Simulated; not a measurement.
Given this structure, the input geometry of an electronic-structure calculation (not necessarily at equilibrium); the starting structure was generated, so it need not be a known form of this composition, written in its standard cell:

```xyz
4
Lattice="2.9343 0.0000 0.0000 -1.4672 2.5412 0.0000 0.0000 0.0000 9.3880" Properties=species:S:1:pos:R:3 pbc="T T T"
Ti    0.0000    0.0000    0.0000
Ti    0.0000    0.0000    4.6940
Ti    0.0000    1.6941    2.3470
Ti    1.4672    0.8471    7.0410
```

What does the kinematic electron diffraction pattern along [210] look like at 100 kV (B = 0.5 Å²)?

Answer. The spots form a rectangular net whose two shortest vectors correspond to d = 2.35 Å and 1.47 Å, 90.0° apart. They are 0 0 4 and 1 -2 0. The pattern has symmetry 2mm. A glide plane extinguishes reflections such as 1 -2 -1, 1 -2 1, 1 -2 -3; a screw axis and a glide plane both extinguish reflections such as 0 0 1, 0 0 3, 0 0 5; reflections such as 0 0 2, 0 0 6, 1 -2 -2 are allowed by the space group alone, but for these atoms absent or too weak to see.

Strongest reflections with d > 0.80 Å, one of each family (|F|² from tabulated Gaussian fits of the electron scattering factors, times a small damping for the curvature of the Ewald sphere):

```csv
hkl,d (Å),I (strongest = 100)
0 0 4,2.347,100
1 -2 0,1.467,34
1 -2 4,1.244,22
0 0 8,1.174,18
1 -2 8,0.916,8
```

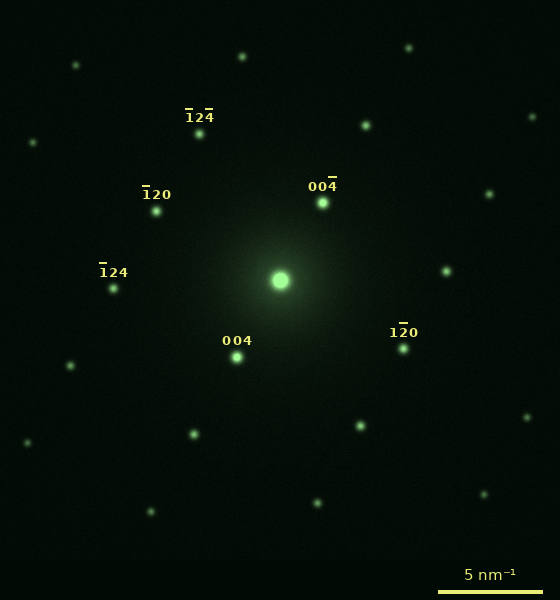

Calculated pattern, seen from the source side with [210] pointing towards the source.

The calculation behind this (4 atoms in its input) needed 11 s of wall time on one thread of Intel Xeon Platinum 8259CL (Skylake/Cascade Lake). Command: `dft run input.yaml --threads 1 --pin off --max-ram 3584MiB --backend cpu --events-out ev --progress --plain --runs-dir out`. The host was shared with other jobs. The program was a development build.
